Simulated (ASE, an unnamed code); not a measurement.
# Convergence of a linear-scaling basis for Ge(100) slab, H on both faces (72 atoms), part 2 of 2

Wanted: errors and times of a linear-scaling basis for Ge(100) slab, H on both faces (72 atoms). A setting counts as converged where the r.m.s. difference of forces stays under 1 % of the r.m.s. force.

unnamed code; Kohn-Sham DFT, PBE, PAW (set soft_2), plane waves.

The cell: 36 Ge and 36 H. Beside vacuum, support functions can miss their usual error bounds without a warning. Only the Γ point is sampled, in a cell whose shortest periodic width is 12 Å.

So far. Step 2 (Plane-wave single point): Between -25 and -14 eV lie 360 more states.

**3. Local order**

These statistics describe the geometry on which the runs were made.

Normalised to the volume that the atoms fill. g(r), total and by pair (bins of 0.2 Å):

```tsv
r (Å)	total	Ge-Ge	Ge-H	H-H
1.40	0.98	0.00	0.82	2.30
1.60	3.19	0.00	4.70	3.37
1.80	0.00	0.00	0.00	0.00
2.00	0.00	0.00	0.00	0.00
2.20	0.00	0.00	0.00	0.00
2.40	1.85	6.13	0.00	1.29
2.60	0.28	0.34	0.00	0.78
2.80	0.48	0.00	0.95	0.00
3.00	0.29	0.00	0.58	0.00
3.20	0.54	0.00	1.07	0.00
3.40	0.65	0.00	1.29	0.00
3.60	0.00	0.00	0.00	0.00
3.80	0.00	0.00	0.00	0.00
4.00	2.65	6.46	0.45	3.22
4.20	1.85	0.00	3.06	1.26
4.40	0.45	0.00	0.82	0.15
4.60	0.76	2.59	0.00	0.43
4.80	0.60	1.50	0.08	0.73
5.00	0.49	0.00	0.98	0.00
5.20	0.42	0.00	0.84	0.00
5.40	0.57	0.00	1.00	0.26
5.60	0.80	1.52	0.00	1.66
5.80	0.05	0.09	0.00	0.11
6.00	0.50	0.00	0.82	0.35
6.20	0.56	1.70	0.25	0.04
6.40	0.50	0.00	0.65	0.72
6.60	0.90	0.00	1.71	0.18
6.80	0.39	0.33	0.33	0.57
```

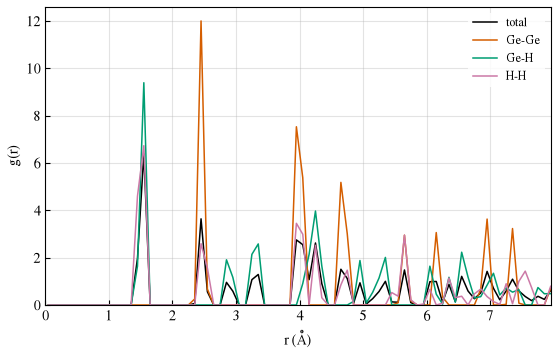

Pair distribution functions.

Bonds by pair of elements; cutoffs follow the first minimum of g(r), held within bounds set by covalent radii, and pairs that aren't listed don't count as bonded:

```tsv
pair A-B	cutoff (Å)	bonds	mean length (Å)	spread (Å)	shortest (Å)	B about A	A about B
Ge-Ge	2.88	54	2.45	0.028	2.38	3	3
Ge-H	1.94	36	1.53	0.027	1.47	1	1
```

How many atoms have how many bonded neighbours:

```tsv
element	mean	1	4
Ge	4	0	36
H	1	36	0
```

Bond angles, per cent of each kind in bins of 5°:

```tsv
angle (°)	Ge-Ge-Ge	Ge-Ge-H	H-Ge-H
105–110	73.8	55.6	77.8
110–115	26.2	44.4	22.2
```

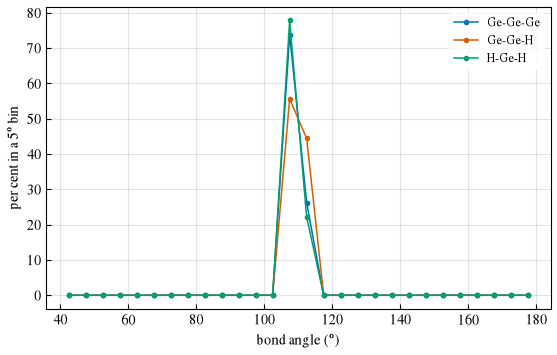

Distributions of the most common bond angles.

Bond angles (no mean is given where the spread exceeds 20°):

```tsv
angle	count	mean (°)	spread (°)
Ge-Ge-Ge	126	109	0.9
Ge-Ge-H	72	110	1.4
H-Ge-H	18	109	1.6
```

For some of the pairs, g(r) has its first main peak near 2.45 Å (Ge-Ge), 1.53 Å (Ge-H) and 1.51 Å (H-H). With the cutoffs above, all Ge atoms have 4 and all H atoms have 1 bonded neighbour. The Ge-Ge-Ge angle averages 109° with a spread of 0.9°.

A closer look about Ge28, whose charge lies farthest from its element's mean: 15 atoms, nearest first, numbered in the order of the input, with positions taken from that point.

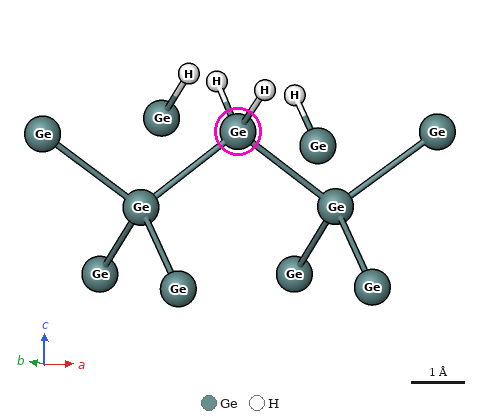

The atoms of the table, within 4.1 Å (arrows a, b, c point along x, y, z); some may hide others; the central atom is ringed.

```tsv
atom	x	y	z	distance (Å)	bonds	intrinsic-atomic-orbital charge (e)	Fx	Fy	Fz (eV/Å)
Ge28	0.00	0.00	0.00	0.00	4	0.14	0.44	-0.45	-0.60
H64	0.04	1.22	0.87	1.50	1	-0.05	-0.05	0.21	0.41
H63	0.03	-1.26	0.87	1.53	1	-0.05	-0.01	0.30	0.10
Ge35	-1.95	-0.01	-1.43	2.42	4	-0.02	-0.33	0.15	0.09
Ge11	2.03	0.01	-1.43	2.48	4	-0.03	0.05	0.22	0.32
H68	0.07	2.72	0.92	2.87	1	-0.05	-0.04	0.80	-0.34
H72	0.04	-2.75	0.87	2.89	1	-0.05	0.02	0.20	0.39
Ge36	0.04	-3.97	0.00	3.97	4	0.13	0.08	-1.06	-0.40
Ge26	-1.94	2.00	-2.84	3.98	4	-0.03	-0.28	0.13	-0.08
Ge16	-3.98	0.02	-0.04	3.98	4	0.12	0.22	0.07	0.01
Ge34	-1.95	-2.00	-2.84	3.99	4	-0.02	-0.34	0.00	-0.13
Ge10	2.02	-1.98	-2.82	3.99	4	-0.03	0.29	-0.18	-0.25
Ge32	0.04	4.00	-0.02	4.00	4	0.12	0.05	0.05	0.49
Ge2	2.04	2.04	-2.85	4.05	4	-0.02	0.00	-0.42	-0.17
Ge4	4.07	0.00	-0.01	4.07	4	0.13	-0.49	-0.30	-0.11
```

The column of bonds counts only the pairs Ge-Ge within 2.88 Å, Ge-H within 1.94 Å; other neighbours, such as metal atoms beside each other in a compound, aren't counted, and periodic images can show an atom twice.

**4. Support functions medium**

The cell is solved in localised support functions.

This step: Kohn-Sham DFT, PBE, PAW (set soft_2), localised support functions (medium) (unnamed code).

The input, input.yaml:

```yaml
crystal:
  lattice:
    - [12.00243, 0.0, 0.0]
    - [0.0, 12.00243, 0.0]
    - [0.0, 0.0, 18.01019]
  atoms:
    [... the 72 atom lines of step 2 ...]
kpoints:
  mp_grid: { grid: [1, 1, 1] }
hamiltonian:
  xc: pbe
scf:
  occupations: { method: gaussian, width: 0.05 }
  eigensolver: { kind: { support_functions: { accuracy: medium } } }
  mixing: { beta: 0.4 }
  max_iter: 150
output:
  forces: true
  eigenvalues: true
```

On the command line:

```sh
> dft run input.yaml --threads 8 --pin off --max-ram 15872MiB --backend cpu --events-out ev --progress --plain --runs-dir out
```

Numbers of over 12 decimals in the logs are rounded to 6 here.

The program printed:

```text
Warning: scf.eigensolver.kind.support_functions: disabling space-group detection — the functions' gradient is summed over unrotated k-points, so no spatial operation reduces the k-mesh or symmetrises the density; time reversal is kept, so that k and −k are solved as one point where they differ and the mesh holds both, and exact exchange and, on two spinor components, a DFT+U term hold to it where the run has them: [...]
settings of this run that can trade accuracy for cost: scf.eigensolver.kind.support_functions [...]
[...]
Crystal: 72 atoms, lattice volume = 2594.518 Å³
Basis set: ecut = 420 eV, 50653 PW (Γ), exchange–correlation on 162×162×250 points (8 copies of the dense FFT grid, shifted against one another)
Bands: 324, of which v1, the nominal top of the filled ones, is band 270 counted from 1 (269 counted from 0)
Symmetry: 1 space group operations
k-points: 1
[...]
SCF iter   1: F=—  HF=-155170.092423 eV  |F-HF|=—  |Δ(HF+E_count)|=         —  Δρ=3.38e-2  dr2=2.63e1  ethr=1.00e-1
[...]
SCF iter  11: F=-155174.249985 eV  HF=-155174.249985 eV  |F-HF|=1.10e-7  |Δ(HF+E_count)|=   3.46e-4  Δρ=2.60e-6  dr2=3.01e-7  ethr=1.08e-9
SCF 1 converged in 11 iterations: F = -155174.252940 eV  dr2 = 3.01e-7
[...]
SCF converged after 11 iterations
Stability not checked: this state was not tested for a lower state beside it, because the mixer in use, unlike msr1, does not test its closes by its own steps (another_mixer; see scf.mixing.algorithm and scf.lower_state_search)
Free energy (F): -155174.252940 eV
[...]
Internal energy: -155174.252940 eV  (E = F + TS)
E sigma→0 (E₀):  -155174.252940 eV
Fermi energy:    0.307149 eV
[...]
--- Forces (eV/Å), atoms counted from 1 ---
  atom   1  Ge     0.42558186    -0.69573842     0.98326637
  atom   2  Ge     0.00303788    -0.41716575    -0.17099308
  atom   3  Ge     0.04752382     0.29413239     0.31816896
  atom   4  Ge    -0.48988104    -0.29621004    -0.10306911
  atom   5  Ge     0.61147065     0.03420575     0.49750156
  atom   6  Ge    -0.29204387    -0.41477542    -0.32720101
  atom   7  Ge    -0.40202238     0.41249735     0.26736157
  atom   8  Ge     0.25735416     0.76359197    -1.01332339
  atom   9  Ge    -0.18180513     0.58283383     0.75923438
  atom  10  Ge     0.29451859    -0.17885546    -0.24590425
  atom  11  Ge     0.04626218     0.22284830     0.31815956
  atom  12  Ge     0.01355960    -0.61990913     0.16610084
  atom  13  Ge     0.25622081    -0.53967425     0.51963603
  atom  14  Ge    -0.54996155    -0.13803856    -0.66563280
[...]
atom  71  H     -0.00039500     0.68270660    -0.25282828
  atom  72  H      0.02302421     0.20384986     0.38835262
  max |Σ_I F_I| component: 3.56e-3 eV/Å
--- Band table (eV) ---
[...]
```

Elapsed: 54 s, on 8 threads of Arm Neoverse V2, shared host; peak memory 3.7 GiB.

The program notes that the band table was not solved further than the SCF left it and it switched symmetry off.

Keys that differ from the reference: support_functions.accuracy = "medium", scf.max_iter = 150 and scf.mixing.beta = 0.4.

Forces differ from the reference by 1.2 meV/Å r.m.s., 0.34 % of their size, within a tolerance of 1 %; the energy by -1.9 meV/atom. It took 54 s and 11 cycles; the reference's time can't be set against it, since the two runs asked for unlike analyses.

**5. All settings compared**

Each row is set against the plane-wave reference (Kohn-Sham DFT, PBE, PAW (set soft_2), plane waves; r.m.s. force component 0.354 eV/Å). Energies are set beside the reference only for runs with its functional, potentials and electron count. Times are for 8 threads of Arm Neoverse V2, shared host. The reference's time includes the DOS and grids, which some other runs skip.

```tsv
run	Δ force, r.m.s. (meV/Å)	share of r.m.s. force (%)	Δ energy (meV/atom)	Δ gap (eV)	cycles	time	host memory (GiB)
reference	-	-	-	-	9	19 s	2.7
support functions medium	1.19	0.336	-1.86	0	11	54 s	3.7
```

**6. What came out**

- free energy per atom: -2155.1961 eV/atom
- r.m.s. force component: 0.3544 eV/Å
- gap (highest filled to lowest empty level): 1.691 eV
- potential in mid-vacuum, over the Fermi level: 3.884 eV
- wall time of the 2 DFT runs: 73 s

Against plane waves at 420 eV, the forces differ by 1.2 meV/Å (0.34 %) with support functions medium. At 72 atoms the run with support functions medium takes roughly 2.8 times the time of plane waves (whose run also made extra analyses, so the like-for-like ratio is larger), in 11 SCF cycles against 9. Differences between support functions and plane waves include what basis error the plane-wave run still has.

The highest filled and lowest empty levels differ by 1.69 eV at Γ alone; the mesh holds the band edges only if they fold onto it, so the gap at this level can be narrower or closed, and states at the surface or the caps may set it. The potential stands 4.74 eV above the highest filled level over the upper face and 4.72 eV under the lower one, a reading of the ionisation potential at this level on the run's k-points. With the cutoffs above, all Ge atoms have 4 and all H atoms have 1 bonded neighbour.

What to keep in mind: The geometry was built by rule, was displaced at random and isn't relaxed at this level: its force components are 0.35 eV/Å r.m.s.

[Logs are printed without paths, hosts, clocks, repeated set-up lines and the standing remarks that a program may print on its own settings, such as how far it seeks lower states.]

[Hosts, paths, dates, database ids (printed as entryN), source tags and the programs' standing remarks are cut or masked in the printed files.]
